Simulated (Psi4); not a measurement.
**C2H5O (SMILES CC[O]): UMP2/def2-SVPD (density fitting, density fitting for correlation)**

What is the vertical ionisation energy of C2H5O at UMP2/def2-SVPD (density fitting, density fitting for correlation)? 

The results are computed with Psi4 1.11.

1 further run of the same task is left out (set aside as unsound or not needed).

## 1. The system as given

The species is C2H5O (8 atoms), meant as a doublet with charge 0. SMILES: `CC[O]`. The coordinates come from a PBE0-D4/def2-TZVP relaxation.

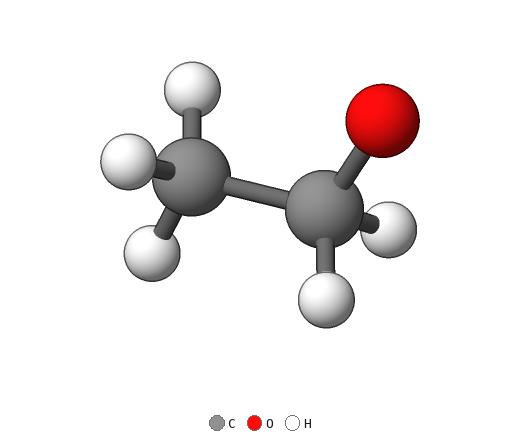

The structure, seen from a chosen angle (carbon grey, oxygen red, hydrogen white).

## 2. Energy and gradient at UMP2/def2-SVPD (density fitting, density fitting for correlation)

Contents of input.inp:

```
memory 1600 mb

molecule {
  0 2
  C
  C 1 1.515236
  O 2 1.356002 1 115.93662
  H 1 1.093025 2 110.84529 3 -179.90281
  H 1 1.091697 4 108.38514 2 121.37704
  H 1 1.091632 5 108.21488 4 -117.35388
  H 2 1.108033 3 107.16869 1 125.47146
  H 2 1.108149 7 102.36424 3 -112.43052
  symmetry c1
}

set reference uhf
set scf_type df
set freeze_core true
set mp2_type df

gradient("mp2/def2-SVPD")
```

The run is started by

```bash
$ psi4 input.inp input.out -n 1
```

input.out:

```text
[...]
  Running in c1 symmetry.
[...]
  Nuclear repulsion =   74.512149881014849
[...]
  Multiplicity = 2
[...]
  Nalpha       = 13
  Nbeta        = 12
[...]
    Number of basis functions: 103
[...]
   @DF-UHF iter   1:  -153.15516437244452   -5.95457e-01   4.49517e-03 ADIIS/DIIS
[...]
   @DF-UHF iter  27:  -153.35272540821259   -1.70530e-13   7.75868e-11 DIIS
[...]
   @S^2 Observed:                7.602927868E-01
[...]
    Orbital Energies [Eh]
    ---------------------
    Alpha Occupied:
       1A    -20.619121     2A    -11.290406     3A    -11.229963
       4A     -1.396072     5A     -1.005750     6A     -0.838565
       7A     -0.716982     8A     -0.660393     9A     -0.616210
      10A     -0.577403    11A     -0.543952    12A     -0.484731
      13A     -0.471272
    Alpha Virtual:
      14A      0.099432    15A      0.127402    16A      0.153054
      17A      0.162238    18A      0.192592    19A      0.193682
      20A      0.210478    21A      0.227978    22A      0.230812
      23A      0.258379    24A      0.272576    25A      0.286809
[...]
  @DF-UHF Final Energy:  -153.35272540821259
   => Energetics <=
    Nuclear Repulsion Energy =             74.5121498810148495
    One-Electron Energy =                -355.7553869883474249
    Two-Electron Energy =                 127.8905116991199691
    Total Energy =                       -153.3527254082125921
  UHF NO Occupations:
  HONO-2 :   11  A 1.9981620
  HONO-1 :   12  A 1.9980464
[...]
 Multipole Moments:
 ------------------------------------------------------------------------------------
     Multipole            Electronic (a.u.)      Nuclear  (a.u.)        Total (a.u.)
 ------------------------------------------------------------------------------------
 L = 1.  Multiply by 2.5417464519 to convert [e a0] to [Debye]
 Dipole X            :         -0.0011600            0.0018000            0.0006400
 Dipole Y            :         -2.2583192            2.9557491            0.6974299
 Dipole Z            :          2.8014273           -3.1530424           -0.3516151
 Magnitude           :                                                    0.7810519
[...]
	Warning: cc_lambda option is changed to TRUE
	For this residual convergence, default PCG convergence is:     1.00e-07
[...]
	DF-SCS-MP2 Total Energy (a.u.)     :  -153.80002239822164
	DF-SOS-MP2 Total Energy (a.u.)     :  -153.79951009139842
	DF-SCS(N)-MP2 Total Energy (a.u.)  :  -153.53689370571780
[...]
	DF-MP2 Total Energy (a.u.)         :  -153.80104701186809
[...]
```

It took 9.6 s on 1 thread of Intel Xeon Platinum 8259CL at 2.50GHz (Skylake/Cascade Lake), shared host; peak memory 0.65 GiB.

## 3. The singlet cation at the same level

Contents of calc.inp:

```
memory 1.6 GB

molecule geom {
  1 1
  C     -0.448800     0.594100    -0.264500
  C      0.392800    -0.560600     0.239800
  O      1.676500    -0.263400     0.560000
  H     -1.464700     0.263300    -0.495200
  H     -0.010900     1.018500    -1.170000
  H     -0.505800     1.382200     0.488700
  H      0.422200    -1.394700    -0.489000
  H     -0.061300    -1.039300     1.130100
  units angstrom
  symmetry c1
}

set globals {
  reference uhf
  scf_type df
  freeze_core true
  mp2_type df
}

energy_value, wavefunction = gradient("mp2/def2-SVPD", return_wfn=True)
```

The run is started by

```bash
$ psi4 calc.inp calc.out -n 1
```

calc.out:

```text
[...]
  Running in c1 symmetry.
[...]
  Nuclear repulsion =   74.512142623953608
[...]
  Multiplicity = 1
[...]
  Nalpha       = 12
  Nbeta        = 12
[...]
    Number of basis functions: 103
[...]
   @DF-UHF iter   1:  -152.75138740432050   -1.91681e-01   3.73465e-03 DIIS/ADIIS
[...]
   @DF-UHF iter  21:  -152.89665981309540    2.27374e-13   8.89443e-11 DIIS
[...]
   @S^2 Observed:               -2.131628207E-14
[...]
    Orbital Energies [Eh]
    ---------------------
    Alpha Occupied:
       1A    -21.071946     2A    -11.600734     3A    -11.451253
       4A     -1.713350     5A     -1.267415     6A     -1.120175
       7A     -1.005351     8A     -0.944942     9A     -0.918227
      10A     -0.777113    11A     -0.763652    12A     -0.752403
    Alpha Virtual:
      13A     -0.358099    14A     -0.086098    15A     -0.037429
      16A     -0.036093    17A     -0.030565    18A      0.006736
      19A      0.018852    20A      0.030920    21A      0.052288
      22A      0.059714    23A      0.066264    24A      0.081746
      25A      0.100183    26A      0.127030    27A      0.131452
[...]
  @DF-UHF Final Energy:  -152.89665981309540
   => Energetics <=
    Nuclear Repulsion Energy =             74.5121426239536078
    One-Electron Energy =                -348.0444842929621814
    Two-Electron Energy =                 120.6356818559132051
    Total Energy =                       -152.8966598130953685
  UHF NO Occupations:
  HONO-2 :   10  A 2.0000000
  HONO-1 :   11  A 2.0000000
[...]
 Multipole Moments:
 ------------------------------------------------------------------------------------
     Multipole            Electronic (a.u.)      Nuclear  (a.u.)        Total (a.u.)
 ------------------------------------------------------------------------------------
 L = 1.  Multiply by 2.5417464519 to convert [e a0] to [Debye]
 Dipole X            :          3.7597740           -4.0648716           -0.3050976
 Dipole Y            :         -1.3199145            0.5872800           -0.7326345
 Dipole Z            :          1.4166012           -1.3453844            0.0712168
 Magnitude           :                                                    0.7968122
[...]
	Warning: cc_lambda option is changed to TRUE
	For this residual convergence, default PCG convergence is:     1.00e-07
[...]
	DF-SCS-MP2 Total Energy (a.u.)     :  -153.35317780117299
	DF-SOS-MP2 Total Energy (a.u.)     :  -153.35339677484438
	DF-SCS(N)-MP2 Total Energy (a.u.)  :  -153.08100910580524
[...]
	DF-MP2 Total Energy (a.u.)         :  -153.35273985383012
[...]
```

Run time: 9 s. Hardware: 1 thread of Intel Xeon Platinum 8259CL at 2.50GHz (Skylake/Cascade Lake), shared host; peak memory 0.65 GiB.

## 4. Results

Level: UMP2/def2-SVPD (density fitting, density fitting for correlation), 3 core orbitals frozen.

| quantity | value |
| --- | --- |
| doublet C2H5O: total energy | -153.80105 Eh |
| doublet C2H5O: HOMO energy (Hartree–Fock orbitals) (highest over α and β) | -11.98 eV |
| doublet C2H5O: LUMO energy (Hartree–Fock orbitals) (lowest over α and β) | 2.34 eV |
| doublet C2H5O: correlation energy (3 core orbitals frozen) | -448.3 mEh |
| doublet C2H5O: ⟨S²⟩ of the reference determinant | 0.760 |
| doublet C2H5O: largest force on an atom | 0.758 eV/Å |
| singlet cation: total energy | -153.35274 Eh |
| singlet cation: HOMO energy (Hartree–Fock orbitals) | -20.47 eV |
| singlet cation: LUMO energy (Hartree–Fock orbitals) | -9.74 eV |
| singlet cation: HOMO–LUMO gap (Hartree–Fock orbitals) | 10.73 eV |
| singlet cation: correlation energy (3 core orbitals frozen) | -456.1 mEh |
| singlet cation: largest force on an atom | 9.150 eV/Å |
| vertical ionisation energy (to the singlet cation) | 12.199 eV |

In words: Removing an electron at fixed nuclei costs 12.20 eV (281 kcal/mol). The largest force (doublet C2H5O) is 0.76 eV/Å: the shape isn't a stationary point for this species at this level. Only the singlet of the ionised species was computed; a triplet could lie lower.
